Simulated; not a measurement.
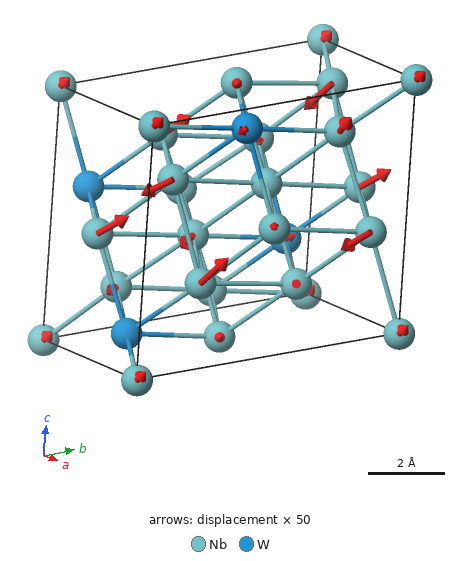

A relaxation of a crystal of Nb4W (a generated structure, set up in P1) (coarse preliminary run). The starting structure is drawn; red arrows show the displacements (the part carried along by the change of the cell is left out), magnified 50 times.

Style: ball-and-stick. Shown: the cell of the calculation, slightly off an axis.

Case: elements placed on the bcc lattice with unlike neighbours, relaxed further on a centred mesh.

Level of theory: DFT r2SCAN, scalar-relativistic, plane waves, PAW.

Input file:
```yaml
crystal:
  lattice:
    - [-4.9205322522, 4.9474525684, -1.53237619]
    - [-4.9301888642, -1.5478569151, 4.929980229]
    - [1.5329478242, 4.9482057021, 4.9210767507]
  atoms:
    - { symbol: Nb, position: [0.995944268, 0.0045301874, 0.9953002489] }
    - { symbol: Nb, position: [0.5037377714, 0.4939190004, 0.9995570218] }
    - { symbol: Nb, position: [0.1002426918, 0.5992704412, 0.0993768735] }
    - { symbol: Nb, position: [0.2041749017, 0.1941915281, 0.2036060735] }
    - { symbol: Nb, position: [0.6960977885, 0.7047283624, 0.1994910573] }
    - { symbol: Nb, position: [0.7986795989, 0.2972804202, 0.2924789957] }
    - { symbol: Nb, position: [0.3996667711, 0.4044234354, 0.3989966604] }
    - { symbol: Nb, position: [0.4954814916, 0.9993166726, 0.4948930265] }
    - { symbol: Nb, position: [3.66157e-05, 0.4938248755, 0.503369805] }
    - { symbol: Nb, position: [0.9069432807, 0.9013951658, 0.4008804073] }
    - { symbol: Nb, position: [0.6000473827, 0.599427067, 0.5994338363] }
    - { symbol: Nb, position: [0.7046571544, 0.1993417211, 0.7039306645] }
    - { symbol: Nb, position: [0.2000383092, 0.7046808301, 0.6956621915] }
    - { symbol: Nb, position: [0.2930687898, 0.297382335, 0.7979460713] }
    - { symbol: Nb, position: [0.8004274635, 0.7942964533, 0.79985434] }
    - { symbol: Nb, position: [0.4014513362, 0.9013585463, 0.9065635789] }
    - { symbol: W, position: [0.600085017, 0.0991966232, 0.0995489423] }
    - { symbol: W, position: [0.2992887978, 0.7997650342, 0.2988343823] }
    - { symbol: W, position: [0.0998943602, 0.0993755918, 0.5996066596] }
    - { symbol: W, position: [0.9006864808, 0.398842839, 0.9003203066] }
  symmetry: { detect: false }
basis:
  ecutwfc: 500
kpoints:
  mp_grid: { grid: [3, 3, 3] }
hamiltonian:
  xc: r2scan
scf:
  occupations: { method: gaussian, width: 0.1 }
  lower_state_search: "off"
output:
  forces: true
  stress: true
  eigenvalues: true
relax:
  adjacent_minimum: "off"
  f_tol: 0.04
  max_steps: 25
  cell: { stress_tol: 0.3 }
```

Command:
```bash
dft run input.yaml --threads 4 --pin off --max-ram 9216MiB --backend cpu --events-out ev --progress --plain --runs-dir out
```

Question: Which element moves most?

Answer: Niobium: up to 0.024 Å, against 0.006 Å for tungsten.

Question: Describe the change and its energy.

Answer: The largest moves relative to the cell, 0.024 Å, are those of Nb14 and Nb16. Nb16 goes along [−2 −2 −3]. By element the largest moves are Nb 0.024 Å, W 0.006 Å. The volume changes by +0.7 %, with a 7.144 → 7.188 Å (+0.6 %), b 7.142 → 7.184 Å (+0.6 %), c 7.145 → 7.188 Å (+0.6 %), α 79.8° → 78.5°, β 79.4° → 78.2°, γ 79.8° → 78.5°. Among the contacts that change: Nb14–W19 2.835 → 2.920 Å, Nb10–W19 2.835 → 2.920 Å, Nb11–Nb15 2.864 → 2.941 Å, Nb12–W20 2.846 → 2.923 Å. The space group stays C2/m (No. 12). Over 3 accepted moves (7 points after the start) the energy falls by 2.1 meV per atom. Largest force component: 0.15 eV/Å at the start, 0.038 eV/Å at the end. The pressure goes from 1.02 to −0.06 GPa. The line search rejected the trial steps at points 1, 3, 5 of the run. At 1 point the geometry stayed and the basis and grid were re-selected for the new cell (energy shift of 0.1 meV per atom at most each time).

The r2SCAN cell relaxation behind this (20 atoms in its input) took 3 min of wall time on 4 threads of AMD EPYC 9R45 (Zen 5), with a peak memory of 2.6 GiB. The host was shared with other jobs. The program was a development build.
